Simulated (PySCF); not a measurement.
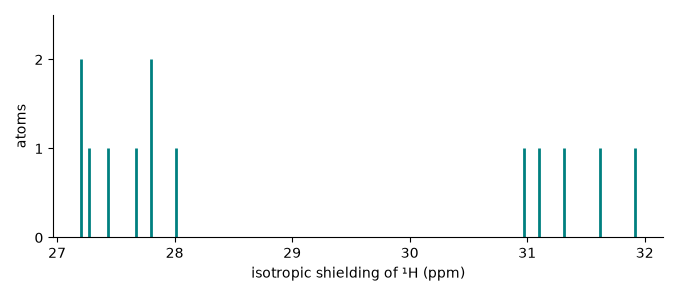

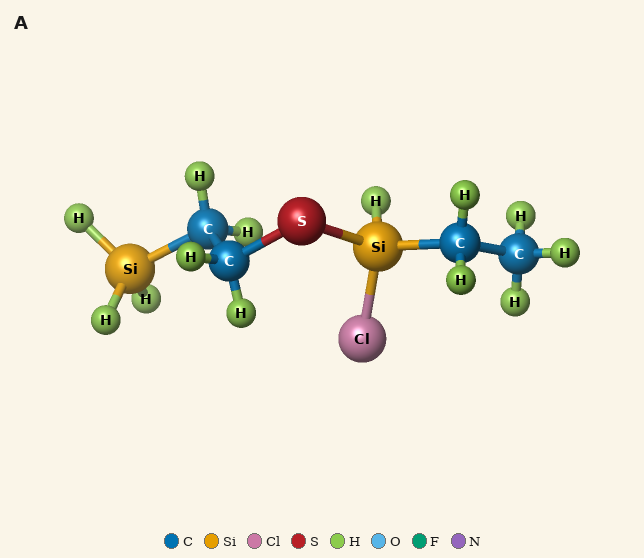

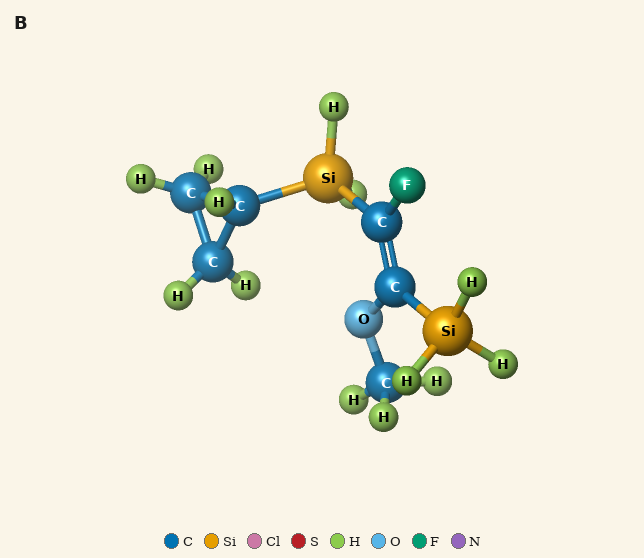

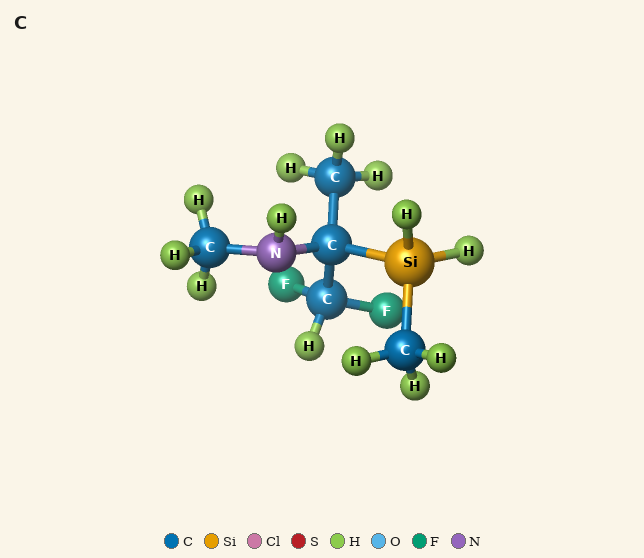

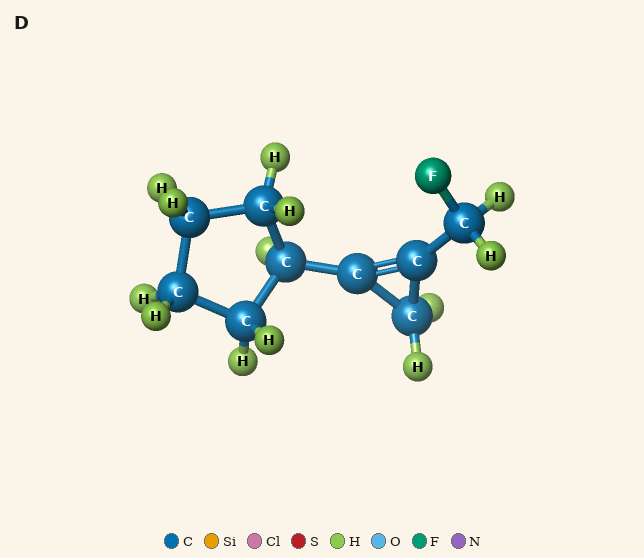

The sticks are computed shieldings of one of the molecules, for one fixed geometry (GFN2-xTB) with near-equal lines merged to their mean. Low shielding means a high chemical shift. Method: GIAO PBE0/pcSseg-1 NMR shielding, non-relativistic, gas phase (PySCF 2.14.0).

Match the spectrum to a structure.

B, `CO/C([SiH3])=C(/F)[SiH2]C1CC1`. Its 13 H atoms give lines at 27.20 (2 atoms), 27.27, 27.43, 27.67, 27.80 (2 atoms), 28.01, 30.97, 31.10, 31.32, 31.62, 31.92 ppm.

The geometry is semi-empirical. Around Si such bond lengths and angles can be off by a tenth of an ångström or more and by several degrees, and values that hang on the shape move with them.

Cost: 4 timed runs behind this (PBE0/pcSseg-1 NMR shielding; inputs of 21 to 23 atoms) took 54 to 88 s of wall time each, on one thread of Arm Neoverse V1. The hosts were shared with other jobs, which can slow a run.
